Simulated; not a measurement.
Molecular dynamics of C₃H₈BNSi (part 1 of 3)

C₃H₈BNSi, computed with RKS r2SCANh/STO-3G.

It belongs to a series of runs on one base structure; here: dynamics from the start.

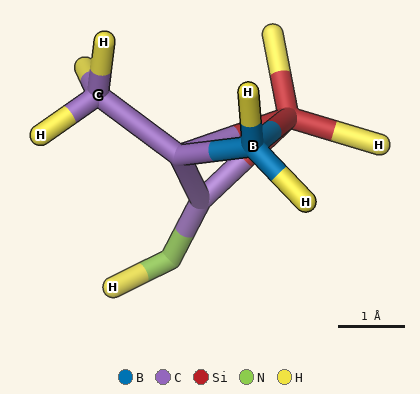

Fig. 1: The input geometry (stick view, seen at a tilt).

The input
```yaml
crystal:
  periodic: [false, false, false]
  atoms:
    - { symbol: B, position_ang: [-0.635666, -1.159527, -0.931014] }
    - { symbol: C, position_ang: [-0.045861, -0.440401, 0.244446] }
    - { symbol: C, position_ang: [1.41976, -0.58649, 0.689918] }
    - { symbol: Si, position_ang: [-0.494436, 1.019453, -1.166077] }
    - { symbol: C, position_ang: [-0.729261, 0.851101, 0.659615] }
    - { symbol: "N", position_ang: [-1.145177, 1.478611, 1.72129] }
    - { symbol: H, position_ang: [-1.791914, -1.143794, -1.095283] }
    - { symbol: H, position_ang: [0.02841, -1.901671, -1.532695] }
    - { symbol: H, position_ang: [1.418748, -1.092959, 1.66741] }
    - { symbol: H, position_ang: [1.985343, -1.204894, -0.016905] }
    - { symbol: H, position_ang: [1.922744, 0.381942, 0.817652] }
    - { symbol: H, position_ang: [0.702255, 1.719962, -1.562394] }
    - { symbol: H, position_ang: [-1.636396, 1.246108, -2.017583] }
    - { symbol: H, position_ang: [-1.011349, 0.803259, 2.550421] }
basis:
  gaussian: { orbitals: STO-3G }
hamiltonian:
  xc: r2scanh
md:
  timestep: 0.5
  n_steps: 31
  ensemble: nvt_nose_hoover
  temperature: 1000.0
  initial_velocities: maxwell_boltzmann
  seed: 265977
scf:
  lower_state_search: "off"
```

Hardware: 1 thread of Arm Neoverse V2, 128 GiB of memory available, shared host.

Command:
```bash
dft run input.yaml --threads 1 --pin off --max-ram 2048MiB --backend cpu --events-out ev --progress --plain --runs-dir out
```

What the program printed
```
Engine: dft, aarch64-unknown-linux-gnu
Functional definition: r2SCANh
  parameter a = 0.1
  parameter k0 = 0.174
  parameter k1 = 0.065
  parameter a1 = 4.9479
  exchange = (1 - a)*r2scan_x(k0 = k0, k1 = k1, a1 = a1) + a*exact_x
  correlation = r2scan_c
these checks for a lower state are left out or cut short: stability, starts, cluster_reference, orbital_swaps, neighbouring_geometries, increment
616 factors; integrals over basis functions are off by at most 1.4e-5 eV
mean field evaluation 1: about -13119.2489 eV, gradient 2.7e1 eV
mean field evaluation 2: about -13114.1471 eV, gradient 5.1e1 eV
mean field evaluation 4: about -13121.7730 eV, gradient 1.7e0 eV
mean field evaluation 8: about -13121.6588 eV, gradient 5.5e-2 eV
mean field evaluation 16: about -13121.6588 eV, gradient 4.3e-6 eV
mean field -13121.65881886 eV, -482.2120674134 hartree, gradient 4.3e-6 eV, S^2 0.000000; 0 other end points of the search recorded, 0 dependent functions left out
the calculation of the forces begins
reference -13121.65882531 eV, -482.2120676502 hartree; 26, 26 occupied and 16, 16 virtual orbitals, 616 factors
md step     0: t =     0.00 fs  T =  1000.0 K  F+E_penalty+E_count = -13121.65881886 eV  E_kin = 1.551120 eV  conserved = -13120.10769887 eV  (14 SCF iters)
these checks for a lower state are left out or cut short: stability, starts, cluster_reference, orbital_swaps, neighbouring_geometries, increment
616 factors; integrals over basis functions are off by at most 1.4e-5 eV
mean field -13121.63376460 eV, -482.2111466864 hartree, gradient 2.0e-6 eV, S^2 0.000000; 0 other end points of the search recorded, 0 dependent functions left out
[... from here on the field's lines of each further geometry are left out, up to the last ...]
md step     1: t =     0.50 fs  T =   984.1 K  F+E_penalty+E_count = -13121.63376460 eV  E_kin = 1.526531 eV  conserved = -13120.10723380 eV  (20 SCF iters)
md step     2: t =     1.00 fs  T =   940.4 K  F+E_penalty+E_count = -13121.56497752 eV  E_kin = 1.458605 eV  conserved = -13120.10637460 eV  (20 SCF iters)
md step     3: t =     1.50 fs  T =   876.7 K  F+E_penalty+E_count = -13121.46531415 eV  E_kin = 1.359941 eV  conserved = -13120.10538071 eV  (20 SCF iters)
md step     4: t =     2.00 fs  T =   803.0 K  F+E_penalty+E_count = -13121.35003348 eV  E_kin = 1.245576 eV  conserved = -13120.10447813 eV  (20 SCF iters)
md step     5: t =     2.50 fs  T =   728.2 K  F+E_penalty+E_count = -13121.23324734 eV  E_kin = 1.129490 eV  conserved = -13120.10380269 eV  (20 SCF iters)
md step     6: t =     3.00 fs  T =   659.1 K  F+E_penalty+E_count = -13121.12567946 eV  E_kin = 1.022363 eV  conserved = -13120.10339734 eV  (20 SCF iters)
md step     7: t =     3.50 fs  T =   600.1 K  F+E_penalty+E_count = -13121.03386582 eV  E_kin = 0.930756 eV  conserved = -13120.10324041 eV  (20 SCF iters)
md step     8: t =     4.00 fs  T =   552.7 K  F+E_penalty+E_count = -13120.96041068 eV  E_kin = 0.857325 eV  conserved = -13120.10327922 eV  (20 SCF iters)
md step     9: t =     4.50 fs  T =   516.8 K  F+E_penalty+E_count = -13120.90478672 eV  E_kin = 0.801604 eV  conserved = -13120.10345320 eV  (20 SCF iters)
md step    10: t =     5.00 fs  T =   490.6 K  F+E_penalty+E_count = -13120.86433293 eV  E_kin = 0.760999 eV  conserved = -13120.10369567 eV  (20 SCF iters)
md step    11: t =     5.50 fs  T =   471.9 K  F+E_penalty+E_count = -13120.83536285 eV  E_kin = 0.731899 eV  conserved = -13120.10393200 eV  (20 SCF iters)
md step    12: t =     6.00 fs  T =   458.3 K  F+E_penalty+E_count = -13120.81438349 eV  E_kin = 0.710891 eV  conserved = -13120.10408300 eV  (20 SCF iters)
md step    13: t =     6.50 fs  T =   448.7 K  F+E_penalty+E_count = -13120.79932844 eV  E_kin = 0.695969 eV  conserved = -13120.10408760 eV  (20 SCF iters)
md step    14: t =     7.00 fs  T =   443.1 K  F+E_penalty+E_count = -13120.79043609 eV  E_kin = 0.687375 eV  conserved = -13120.10394364 eV  (20 SCF iters)
md step    15: t =     7.50 fs  T =   443.2 K  F+E_penalty+E_count = -13120.79017618 eV  E_kin = 0.687490 eV  conserved = -13120.10374161 eV  (20 SCF iters)
md step    16: t =     8.00 fs  T =   450.9 K  F+E_penalty+E_count = -13120.80178635 eV  E_kin = 0.699386 eV  conserved = -13120.10364974 eV  (20 SCF iters)
md step    17: t =     8.50 fs  T =   467.0 K  F+E_penalty+E_count = -13120.82670261 eV  E_kin = 0.724344 eV  conserved = -13120.10382696 eV  (20 SCF iters)
md step    18: t =     9.00 fs  T =   489.7 K  F+E_penalty+E_count = -13120.86220996 eV  E_kin = 0.759624 eV  conserved = -13120.10430215 eV  (20 SCF iters)
md step    19: t =     9.50 fs  T =   514.6 K  F+E_penalty+E_count = -13120.90106743 eV  E_kin = 0.798141 eV  conserved = -13120.10492263 eV  (20 SCF iters)
md step    20: t =    10.00 fs  T =   535.5 K  F+E_penalty+E_count = -13120.93378407 eV  E_kin = 0.830649 eV  conserved = -13120.10544391 eV  (20 SCF iters)
md step    21: t =    10.50 fs  T =   547.5 K  F+E_penalty+E_count = -13120.95225179 eV  E_kin = 0.849217 eV  conserved = -13120.10568632 eV  (20 SCF iters)
md step    22: t =    11.00 fs  T =   547.9 K  F+E_penalty+E_count = -13120.95249340 eV  E_kin = 0.849891 eV  conserved = -13120.10561913 eV  (20 SCF iters)
md step    23: t =    11.50 fs  T =   537.2 K  F+E_penalty+E_count = -13120.93523520 eV  E_kin = 0.833302 eV  conserved = -13120.10533164 eV  (20 SCF iters)
md step    24: t =    12.00 fs  T =   518.0 K  F+E_penalty+E_count = -13120.90467068 eV  E_kin = 0.803514 eV  conserved = -13120.10494530 eV  (20 SCF iters)
md step    25: t =    12.50 fs  T =   494.0 K  F+E_penalty+E_count = -13120.86665931 eV  E_kin = 0.766290 eV  conserved = -13120.10455044 eV  (20 SCF iters)
md step    26: t =    13.00 fs  T =   469.1 K  F+E_penalty+E_count = -13120.82732387 eV  E_kin = 0.727707 eV  conserved = -13120.10419230 eV  (20 SCF iters)
md step    27: t =    13.50 fs  T =   447.0 K  F+E_penalty+E_count = -13120.79229060 eV  E_kin = 0.693367 eV  conserved = -13120.10389180 eV  (20 SCF iters)
md step    28: t =    14.00 fs  T =   430.7 K  F+E_penalty+E_count = -13120.76632630 eV  E_kin = 0.668026 eV  conserved = -13120.10366379 eV  (20 SCF iters)
md step    29: t =    14.50 fs  T =   422.5 K  F+E_penalty+E_count = -13120.75308369 eV  E_kin = 0.655327 eV  conserved = -13120.10352479 eV  (20 SCF iters)
the calculation of the forces begins
reference -13120.75482978 eV, -482.1788464274 hartree; 26, 26 occupied and 16, 16 virtual orbitals, 616 factors
md step    30: t =    15.00 fs  T =   423.9 K  F+E_penalty+E_count = -13120.75482308 eV  E_kin = 0.657517 eV  conserved = -13120.10349401 eV  (20 SCF iters)
these checks for a lower state are left out or cut short: stability, starts, cluster_reference, orbital_swaps, neighbouring_geometries, increment
616 factors; integrals over basis functions are off by at most 3.0e-5 eV
mean field -13120.77210110 eV, -482.1794811368 hartree, gradient 2.6e-6 eV, S^2 0.000000; 0 other end points of the search recorded, 0 dependent functions left out
the calculation of the forces begins
reference -13120.77210780 eV, -482.1794813829 hartree; 26, 26 occupied and 16, 16 virtual orbitals, 616 factors
md step    31: t =    15.50 fs  T =   435.3 K  F+E_penalty+E_count = -13120.77210110 eV  E_kin = 0.675143 eV  conserved = -13120.10359125 eV  (21 SCF iters)
```

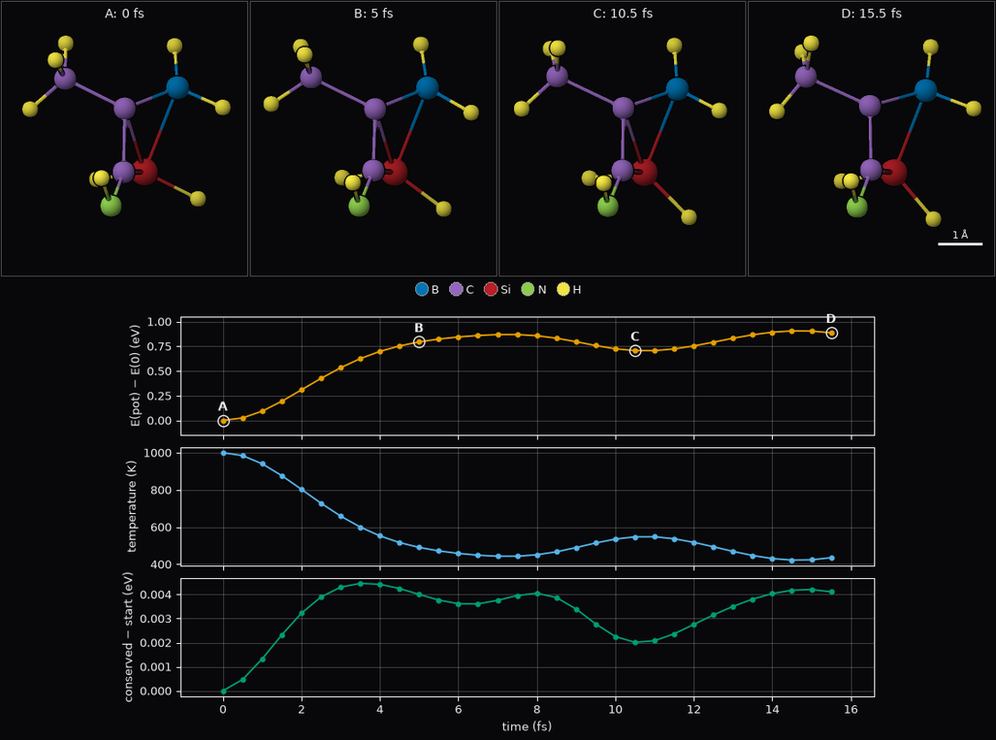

Fig. 2: Frames of the molecular dynamics (ball-and-stick, seen at a tilt) above the curves, on which the letters mark them. The trajectory kept here has 32 frames over 15.5 fs. The temperature starts at 1000 K, ranges from 422 to 1000 K and averages 483 K over the second half. The potential energy ends 0.887 eV above its first value. The conserved quantity stays within 0.0045 eV. After an unweighted best fit of the last frame on the first, the root-mean-square displacement is 0.27 Å, and H11 has moved furthest (0.53 Å).

```
Total energy: -13120.77210780 eV, -482.1794813829 hartree
Atom 0 at    -0.671053    -1.104699    -0.991403 Å, force    -0.708814    -0.259984    -0.438131 eV/Å
Atom 1 at     0.012907    -0.480441     0.256042 Å, force    -0.801083     0.003460     0.755749 eV/Å
Atom 2 at     1.529016    -0.596406     0.819769 Å, force    -3.141954    -1.602701    -2.327173 eV/Å
Atom 3 at    -0.552809     1.008942    -1.210345 Å, force     0.481063    -0.940923     1.269529 eV/Å
Atom 4 at    -0.730660     0.794709     0.681164 Å, force     1.873841    -0.892999    -2.595570 eV/Å
Atom 5 at    -1.107282     1.528288     1.662756 Å, force    -0.718391    -0.411680     1.998624 eV/Å
Atom 6 at    -1.904277    -1.166582    -1.075629 Å, force     1.625897     0.485593     0.591477 eV/Å
Atom 7 at    -0.155634    -1.951355    -1.645297 Å, force     0.175508     0.792177     0.404961 eV/Å
Atom 8 at     1.442972    -1.493587     1.462569 Å, force     0.239237     0.389621     0.252101 eV/Å
Atom 9 at     2.165203    -0.914036    -0.052347 Å, force     0.050194     1.122002     1.106297 eV/Å
Atom 10 at     1.680096     0.312828     1.391837 Å, force     1.207440     0.262472     0.015333 eV/Å
Atom 11 at     0.656813     1.734774    -1.386068 Å, force     0.451455     0.313767    -0.342121 eV/Å
Atom 12 at    -1.694548     1.711321    -1.659110 Å, force    -0.783854     0.012535    -0.597655 eV/Å
Atom 13 at    -1.078943     0.856356     2.526866 Å, force     0.049460     0.726659    -0.093420 eV/Å
Dipole moment:     0.383039     0.062322     0.126980 e Å
Checks for a lower state left out: stability, starts, cluster_reference, orbital_swaps, neighbouring_geometries, increment
```

Trajectory as extended XYZ (Å, eV, eV/Å), 32 frames, from step=0 to step=31
```
14
Properties=species:S:1:pos:R:3:forces:R:3 step=0 time_fs=0.0 energy=-13121.65882 temperature=1000.0
B    -0.6357   -1.1595   -0.9310   -0.0007  -0.0017  -0.0027
C    -0.0459   -0.4404    0.2444    0.0073   0.0073  -0.0015
C     1.4198   -0.5865    0.6899   -0.0046  -0.0145   0.0055
Si   -0.4944    1.0195   -1.1661   -0.0031  -0.0039   0.0051
C    -0.7293    0.8511    0.6596    0.0040   0.0016   0.0009
N    -1.1452    1.4786    1.7213   -0.0054  -0.0024   0.0028
H    -1.7919   -1.1438   -1.0953   -0.0008   0.0054   0.0000
H     0.0284   -1.9017   -1.5327    0.0011  -0.0010   0.0004
H     1.4187   -1.0930    1.6674    0.0052   0.0011   0.0006
H     1.9853   -1.2049   -0.0169   -0.0026  -0.0029  -0.0005
H     1.9227    0.3819    0.8177   -0.0016   0.0107  -0.0040
H     0.7023    1.7200   -1.5624    0.0017   0.0002   0.0005
H    -1.6364    1.2461   -2.0176   -0.0014   0.0000  -0.0039
H    -1.0113    0.8033    2.5504    0.0009   0.0004  -0.0031
14
Properties=species:S:1:pos:R:3:forces:R:3 step=1 time_fs=0.5 energy=-13121.63377 temperature=984.1
B    -0.6363   -1.1596   -0.9339   -0.5367   0.0734  -0.0315
C    -0.0507   -0.4395    0.2419    0.5204  -0.1409   0.1325
C     1.4254   -0.5886    0.6946    0.0076   0.4904   0.1657
Si   -0.4966    1.0192   -1.1680    0.0556  -0.1069   0.1693
C    -0.7288    0.8467    0.6563   -0.1717   0.3004   0.5154
N    -1.1435    1.4805    1.7217    0.0275   0.0365  -0.5339
H    -1.8140   -1.1304   -1.0857    0.5930  -0.0845   0.0000
H     0.0363   -1.9038   -1.5248   -0.0928  -0.0037  -0.0485
H     1.4236   -1.1038    1.6680   -0.0288  -0.0177  -0.0382
H     2.0171   -1.1786   -0.0068   -0.0674  -0.2776  -0.2082
H     1.9488    0.3772    0.8377   -0.3671  -0.1772  -0.0080
H     0.7030    1.7137   -1.5437    0.1070   0.0878  -0.0872
H    -1.6415    1.2667   -1.9968   -0.1332   0.0245  -0.1476
H    -1.0261    0.8155    2.5542    0.0866  -0.2043   0.1202
14
Properties=species:S:1:pos:R:3:forces:R:3 step=2 time_fs=1.0 energy=-13121.56498 temperature=940.4
B    -0.6370   -1.1596   -0.9369   -0.9854   0.1530  -0.0433
C    -0.0554   -0.4387    0.2393    0.9966  -0.2897   0.2584
C     1.4310   -0.5905    0.6993    0.0570   0.9086   0.2899
Si   -0.4988    1.0189   -1.1698    0.1068  -0.2062   0.3058
C    -0.7283    0.8423    0.6532   -0.3376   0.5881   1.0070
N    -1.1418    1.4823    1.7220    0.0614   0.0647  -1.0264
H    -1.8347   -1.1171   -1.0761    1.0996  -0.1777  -0.0173
H     0.0439   -1.9059   -1.5170   -0.1841  -0.0035  -0.0941
H     1.4285   -1.1146    1.6686   -0.0594  -0.0357  -0.0795
H     2.0487   -1.1530    0.0028   -0.1547  -0.5080  -0.3737
H     1.9739    0.3720    0.8577   -0.7157  -0.3264  -0.0106
H     0.7041    1.7076   -1.5251    0.2032   0.1693  -0.1674
H    -1.6469    1.2873   -1.9763   -0.2494   0.0508  -0.2732
H    -1.0406    0.8272    2.5584    0.1615  -0.3871   0.2242
14
Properties=species:S:1:pos:R:3:forces:R:3 step=3 time_fs=1.5 energy=-13121.46531 temperature=876.7
B    -0.6380   -1.1596   -0.9398   -1.3265   0.2330  -0.0384
C    -0.0600   -0.4379    0.2368    1.4305  -0.4359   0.3760
C     1.4366   -0.5923    0.7041    0.1403   1.2101   0.3563
Si   -0.5010    1.0187   -1.1716    0.1484  -0.2929   0.4074
C    -0.7279    0.8381    0.6502   -0.4879   0.8561   1.4609
N    -1.1402    1.4842    1.7222    0.0948   0.0698  -1.4425
H    -1.8527   -1.1043   -1.0665    1.4990  -0.2701  -0.0498
H     0.0511   -1.9080   -1.5094   -0.2719   0.0001  -0.1357
H     1.4331   -1.1256    1.6689   -0.0865  -0.0533  -0.1212
H     2.0799   -1.1286    0.0115   -0.2785  -0.6820  -0.4809
H     1.9974    0.3661    0.8778   -1.0284  -0.4190  -0.0089
H     0.7056    1.7020   -1.5070    0.2815   0.2400  -0.2376
H    -1.6529    1.3080   -1.9565   -0.3388   0.0746  -0.3733
H    -1.0547    0.8381    2.5630    0.2240  -0.5306   0.2878
```

Cost: the r2SCANh/STO-3G dynamics run behind this (14 atoms in its input) needed 1.9 min on one thread of Arm Neoverse V2. The machine was shared, so the time is rough. The program was a development build.
